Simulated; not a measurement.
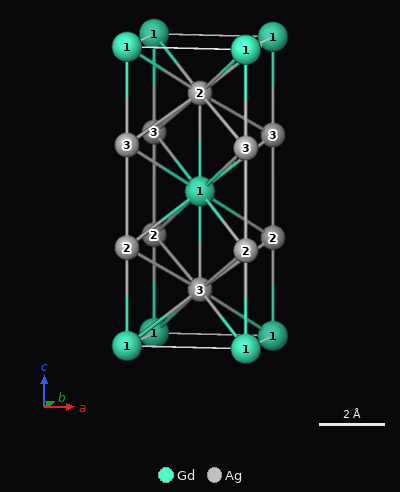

The structure (ball-and-stick view of the cell 2 times as large as that of the calculation, set on its symmetry axes, seen slightly off an axis; atoms are numbered from 1 in the order of the input). Near neighbours in the crystal (not all of them lie inside the picture): Gd has 10 Ag at 3.05 to 3.10 Å; Ag has 5 Ag at 3.03 to 3.18 Å and 5 Gd at 3.05 to 3.10 Å.

# Run report: GdAg2, single-point calculation

System: GdAg2 (3 atoms in the cell).
Method: DFT, PBEsol, plane waves, PAW, Ueff = 4 eV on Gd f, spin-polarised.

The structure was built on a prototype by a generator; it need not be a known phase. Figures and captions count atoms from 1; the log counts them from 0 in places.

## What the program printed
```
Warning: where an SCF of this run starts from atoms to list the orders of its open shells, Ag (site 1, from 0) starts with 1.00 μB on its 5s shell, in the place of the 2.00 μB that the deck gives it: its open shells can hold no more by Hund's first rule. To start from spheres of the given moment, type scf.initial_density.shell_occupations: []
Warning: where an SCF of this run starts from atoms to list the orders of its open shells, Ag (site 2, from 0) starts with 1.00 μB on its 5s shell, in the place of the 3.00 μB that the deck gives it: its open shells can hold no more by Hund's first rule. To start from spheres of the given moment, type scf.initial_density.shell_occupations: []
basis.fft_grid_basis auto: the FFT boxes are laid along the combinations [[1, 0, 1], [0, 1, 1], [0, 0, 1]] of the cell's own vectors, 3.758, 3.758 and 5.346 Å long. The dense box has 30×30×40 points. Along the cell's own vectors, as sized, it would have 40×40×40, 1.78 times as many. Of the 8 symmetry operations that the crystal satisfies within crystal.symmetry.tolerance (time reversal apart; of a slab, those that keep its plane) the dense box along the cell's own vectors carries 8, and the one as laid loses 6 of those. basis.fft_grid_basis: typed keeps the cell's own vectors: state it where this run's energies or levels are differenced outside the engine with another run's, or held beside a run that keeps those vectors.
Gd: projections on atomic orbitals take those of the free atom [Kr 4d10] 4f7 5s2 5p6 5d1 6s2, of charge +0.00 (hamiltonian.pseudopotentials.projection_atoms); the dataset's partial waves leave at most 2.5e-4 of an orbital's norm unspanned inside its sphere
Ag: projections on atomic orbitals take those of the free atom [Ar 3d10] 4s2 4p6 4d10 5s1, of charge +0.00 (hamiltonian.pseudopotentials.projection_atoms); the dataset's partial waves leave at most 1.2e-5 of an orbital's norm unspanned inside its sphere
Engine: dft, x86_64-unknown-linux-gnu
Pseudopotentials: kind: paw
Pseudopotential: Gd, paw, valence charge 18, recommended cutoff 420 eV (normal), Gd.paw
Pseudopotential: Ag, paw, valence charge 19, recommended cutoff 420 eV (normal), Ag.paw
Functional definition: PBEsol
  exchange = pbesol_x
  correlation = pbesol_c
Crystal: 3 atoms, lattice volume = 65.511 Å³
Basis set: ecut = 500 eV, 1677 PW (Γ), FFT grids on a1+a3, a2+a3, a3, exchange–correlation on 60×60×80 points (8 copies of the dense FFT grid, shifted against one another)
Bands: 41, of which v1, the nominal top of the filled ones, is band 28 counted from 1 (27 counted from 0)
Symmetry: 8 space group operations
Space group: I4mm (ITA 107), of the structure as read, at distance tolerance 4.0e-5 Å
Magnetic group: BNS 107.227 (UNI 887), of the structure as read, at distance tolerance 4.0e-5 Å
k-points: 102 of 1000 (time reversal used)
Non-local potential: Gd, projectors of the file, l = 0: 3, l = 1: 2, l = 2: 2, l = 3: 3
Non-local potential: Ag, projectors of the file, l = 0: 3, l = 1: 2, l = 2: 2, l = 3: 1
PAW form: soft (Blöchl's): semilocal exchange-correlation on the pseudo side does not see the compensation charge
PAW frozen core: Gd, regenerated for the run's functional, and the local potential with it (the file was generated under x = pbe(κ = 0.804, μ = 0.2195149727645171), c = pbe(β = 0.06672455060314922))
PAW frozen core: Ag, regenerated for the run's functional, and the local potential with it (the file was generated under x = pbe(κ = 0.804, μ = 0.2195149727645171), c = pbe(β = 0.06672455060314922))
PAW one-centre angular grid: Gd, 590 points (default); XC on 64 Gauss nodes
PAW one-centre angular grid: Ag, 590 points (default); XC on 64 Gauss nodes
Initial density: superposition of atomic densities (chi_scale 0.1, normalization cell, long waves kept (reshape's long-wave potential 0.00 eV rms))
Starting moments: Σ|m| = 12 μB on 3 of 3 sites
Initial wavefunctions: pseudopotential atomic-orbital guess
Functional: x = pbesol(κ = 0.804, μ = 0.12345679012345678), c = pbesol(β = 0.046)
SCF iter   1: F=—  HF=-24276.801289 eV  |F-HF|=—  |Δ(HF+E_count)|=         —  Δρ=9.44e-2 (↑9.44e-2 ↓7.95e-2)  dr2=2.69e1  dr2_m=3.20e-1  M=7.501 μB ∫|m|=7.805 μB  β_m=0.30  ethr=3.10e-3  ⟨swp⟩=5.6  Hψ=28811  notcnv=0  defer=4
Mixer restart at iter 1: flushing history
preconditioner: auto → Kerker (q_TF=auto, 2.658 Å⁻¹)  [metal: Δε(μ)=0.004 eV  Ē_g=10.828 eV  σ=0.050 eV  W_gap=0.04  n_scr=22 (ndim 8)  ℏωp=28.3 eV  f_vac=0.000  D(μ)=3.22/eV (n_scr^D=32)]
spin=Collinear: Kerker preconditioning applied to the charge; magnetization (m = ρ↑ − ρ↓) channel mixes plain (no charge-response kernel on spin).
SCF iter   2: F=—  HF=-24273.115217 eV  |F-HF|=—  |Δ(HF+E_count)|=    3.69e0  Δρ=3.47e-2 (↑3.47e-2 ↓3.36e-2)  dr2=3.61e0  dr2_m=2.05e-1  M=7.455 μB ∫|m|=7.680 μB  β_m=0.38  ethr=3.10e-3  ⟨swp⟩=3.0  Hψ=17558  notcnv=0  defer=824
SCF iter   3: F=—  HF=-24272.799116 eV  |F-HF|=—  |Δ(HF+E_count)|=   3.16e-1  Δρ=2.07e-2 (↑1.33e-2 ↓2.07e-2)  dr2=4.34e-1  dr2_m=1.01e-1  M=7.406 μB ∫|m|=7.548 μB  β_m=0.66  ethr=3.10e-3  ⟨swp⟩=2.4  Hψ=13827  notcnv=0  defer=824
SCF iter   4: F=—  HF=-24273.258633 eV  |F-HF|=—  |Δ(HF+E_count)|=   4.60e-1  Δρ=8.99e-3 (↑8.99e-3 ↓5.42e-3)  dr2=2.01e-1  dr2_m=3.08e-3  M=7.222 μB ∫|m|=7.278 μB  β_m=0.61  ethr=7.76e-4  ⟨swp⟩=2.6  Hψ=15132  notcnv=0  defer=825
SCF iter   5: F=—  HF=-24273.210588 eV  |F-HF|=—  |Δ(HF+E_count)|=         —  Δρ=3.71e-3 (↑3.71e-3 ↓2.95e-3)  dr2=4.80e-2  dr2_m=3.64e-4  M=7.233 μB ∫|m|=7.288 μB  β_m=0.61  ethr=3.59e-4  ⟨swp⟩=2.5  Hψ=14481  notcnv=0  defer=834
Mixer restart at iter 5: flushing history
SCF iter   6: F=—  HF=-24273.200358 eV  |F-HF|=—  |Δ(HF+E_count)|=   1.02e-2  Δρ=1.37e-3 (↑1.18e-3 ↓1.37e-3)  dr2=5.67e-3  dr2_m=9.34e-5  M=7.231 μB ∫|m|=7.286 μB  β_m=0.68  ethr=8.57e-5  ⟨swp⟩=2.3  Hψ=12393  notcnv=0  defer=834
SCF iter   7: F=—  HF=-24273.198675 eV  |F-HF|=—  |Δ(HF+E_count)|=   1.68e-3  Δρ=5.41e-4 (↑5.41e-4 ↓5.37e-4)  dr2=1.59e-3  dr2_m=1.12e-5  M=7.229 μB ∫|m|=7.282 μB  β_m=0.76  ethr=1.01e-5  ⟨swp⟩=3.0  Hψ=16368  notcnv=0  defer=832
SCF iter   8: F=—  HF=-24273.198364 eV  |F-HF|=—  |Δ(HF+E_count)|=   3.11e-4  Δρ=2.28e-4 (↑2.28e-4 ↓2.14e-4)  dr2=1.01e-4  dr2_m=6.77e-7  M=7.228 μB ∫|m|=7.280 μB  β_m=0.88  ethr=2.84e-6  ⟨swp⟩=2.0  Hψ=13260  notcnv=0  defer=832
SCF iter   9: F=—  HF=-24273.198387 eV  |F-HF|=—  |Δ(HF+E_count)|=   2.37e-5  Δρ=6.64e-5 (↑6.64e-5 ↓4.91e-5)  dr2=7.81e-6  dr2_m=9.30e-7  M=7.227 μB ∫|m|=7.279 μB  β_m=0.76  ethr=1.81e-7  ⟨swp⟩=2.1  Hψ=12650  notcnv=0  defer=832
SCF iter  10: F=—  HF=-24273.198376 eV  |F-HF|=—  |Δ(HF+E_count)|=   1.13e-5  Δρ=3.45e-5 (↑3.45e-5 ↓3.13e-5)  dr2=2.49e-6  dr2_m=8.03e-9  M=7.227 μB ∫|m|=7.279 μB  β_m=0.82  ethr=1.40e-8  ⟨swp⟩=2.0  Hψ=12444  notcnv=0  defer=832
SCF iter  11: F=—  HF=-24273.198376 eV  |F-HF|=—  |Δ(HF+E_count)|=   1.69e-7  Δρ=7.16e-6 (↑6.64e-6 ↓7.16e-6)  dr2=2.07e-7  dr2_m=3.82e-10  M=7.227 μB ∫|m|=7.279 μB  β_m=0.91  ethr=4.44e-9  ⟨swp⟩=2.1  Hψ=12127  notcnv=0  defer=832
SCF iter  12: F=-24273.198376 eV  HF=-24273.198376 eV  |F-HF|=1.32e-8  |Δ(HF+E_count)|=   3.69e-9  Δρ=2.58e-6 (↑2.39e-6 ↓2.58e-6)  dr2=2.02e-8  dr2_m=1.12e-10  M=7.227 μB ∫|m|=7.279 μB  ethr=1.79e-10  ⟨swp⟩=2.4  Hψ=27664  notcnv=0
SCF 1 converged in 12 iterations: F = -24273.198376 eV  dr2 = 2.02e-8
  greatest PAW one-centre occupation: 1.001 electrons in one spin orbital (limit 2), on the Ag atom at site 1 (counted from 0), in its partial waves of l = 0
```

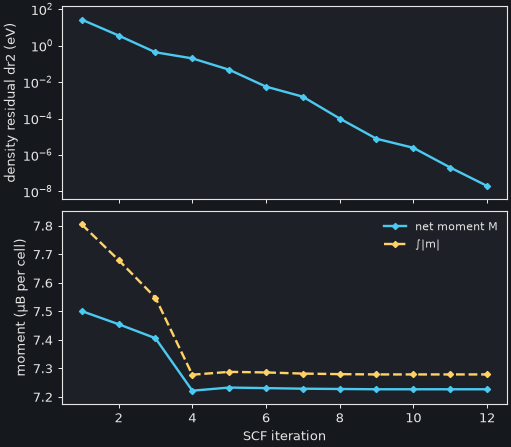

Convergence of the self-consistent field: density residual dr2 and magnetic moment against the SCF iteration. The residual falls at every step. The net moment goes from 7.5 to 7.2 μB per cell.

```
SCF converged after 12 iterations
Magnetization: 7.2270 μB (31.6135 up, 24.3865 down)
Absolute magnetization: 7.2794 μB (∫|ρ↑−ρ↓|, with the PAW one-centre terms)
Spin contamination: 0.0115 ħ² per cell (⟨S²⟩ above its minimum at these occupations)
Per-site moments (μB) at R_I (Å): [(7.081419763418514, 1.2570779559446652), (-0.00496646975174427, 1.2499826595319314), (-0.0049664704026119375, 1.2499826595319314)]
Free energy (F): -24273.198376 eV
Harris-Foulkes:  -24273.198376 eV  (|F-HF|=1.32e-8)
Internal energy: -24273.196457 eV  (E = F + TS)
E sigma→0 (E₀):  -24273.197417 eV
Entropy (-TS):   -0.001918 eV (-0.639 meV/atom)
Fermi energy:    15.242470 eV
--- Per-component energies (eV) ---
  E_band       = -561.890735
  E_kinetic    = 1458.361005
  E_local      = -6803.249345  (includes V_loc(G=0)·N_el)
  E_nonlocal   = 450.564123
  E_hartree    = 2996.215630
  E_xc         = -600.119648
  E_vxc        = -722.518764  (∫ρ·V_xc dr)
  E_hubbard    = 0.054420  (on-site DFT+U / exact-exchange correction)
  E_vhub       = -13.935290  (the Hubbard potential's part of the band-sum identity)
  E_paw        = -14012.356569  (= ΣΔE_a)
  E_vpaw       = -923.537362  (= ΣTr[D̂ρ^β])
  E_aug_tail   = 0.000102  (compensation charges beyond the density's cutoff)
  E_ewald      = -7763.972825
  E_core_change = 1.306649  (= ΣΔE_core)
  E_smearing   = -0.001918  (= −TS)
  E_closure    = 0.000000  (closes the sum)
  Σ components = -24273.198376   (vs F -24273.198376, Δ=0.00e0)
--- Forces (eV/Å), atoms counted from 1 ---
  atom   1  Gd     0.00000000     0.00000000    -0.00000000
  atom   2  Ag    -0.00000000     0.00000000    -0.00837587
  atom   3  Ag     0.00000000     0.00000000     0.00837584
  max |Σ_I F_I| component: 2.70e-8 eV/Å
--- Stress (GPa, compression-positive) ---
       -2.943872      -0.000000      -0.000000
       -0.000000      -2.943872      -0.000000
       -0.000000      -0.000000      -2.897345
  P = ⅓ Tr σ = -2.9284 GPa (-29.284 kbar)
Occupation matrices written to [file]
```

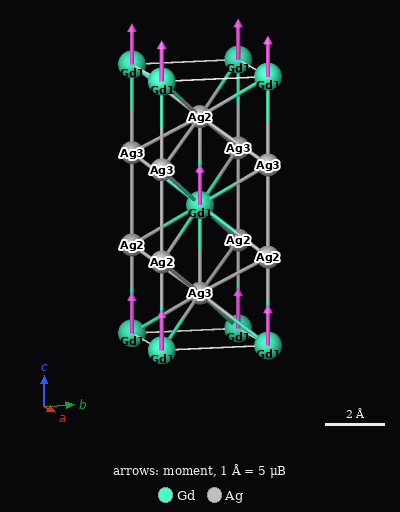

Magnetic moments of the sites as pink arrows (ball-and-stick view of the cell 2 times as large as that of the calculation, set on its symmetry axes, seen slightly off an axis; atoms are numbered from 1 in the order of the input); small moments hardly show. The run is collinear, so the axis drawn is arbitrary. Site moments: Gd1 (7.08 μB). They are counted near the atoms and needn't add up to the moment of the cell.

The run was set up as follows.

## Input file
```yaml
crystal:
  lattice:
    - [-1.879034235458, 1.879034235458, 4.6385778702]
    - [1.879034235458, -1.879034235458, 4.6385778702]
    - [1.879034235458, 1.879034235458, -4.6385778702]
  atoms:
    - { symbol: Gd, position: [-1.567162810616e-20, -1.567162810616e-20, -1.099220053172e-34], spin: 7.0 }
    - { symbol: Ag, position: [0.3284909509614, 0.3284909509614, 4.854896475118e-35], spin: 2.0 }
    - { symbol: Ag, position: [0.6715090490386, 0.6715090490386, 4.671477362136e-35], spin: 3.0 }
basis:
  ecutwfc: "500 eV"
  ecutrho_ratio: 4
kpoints:
  mp_grid: { grid: [10, 10, 10] }
hamiltonian:
  xc: pbesol
  hubbard: { sites: [{ species: Gd, l: f, u_eff: 4.0 }] }
scf:
  occupations: { method: gaussian, width: 0.05 }
output:
  forces: true
  stress: true
magnetization:
  spin_polarized: true
```

Launch command:
```bash
dft run input.yaml --threads 4 --pin off --max-ram 9216MiB --backend cpu --events-out ev --progress --plain --runs-dir out
```

## Summary

- outcome: converged
- space group (tolerance 0.01 Å): I4/mmm (139)
- electrons treated: 56
- free energy: −24273.1984 eV
- Fermi energy: 15.242 eV
- net moment of the cell: 7.23 μB
- integrated absolute moment: 7.28 μB
- pressure: −2.93 GPa
- largest force (length of the vector): 0.008 eV/Å
- hardware: 4 threads of AMD EPYC 7571, 12 GiB of memory available, shared host
- wall time: 66 s (CPU time 4.1 min)
- peak memory: 0.95 GiB

## Remarks

Settings chosen away from the usual ones: basis.ecutwfc = "500 eV", magnetization = {"spin_polarized": true}. DFT+U on an f shell has many self-consistent states, and spin–orbit coupling is left out here.
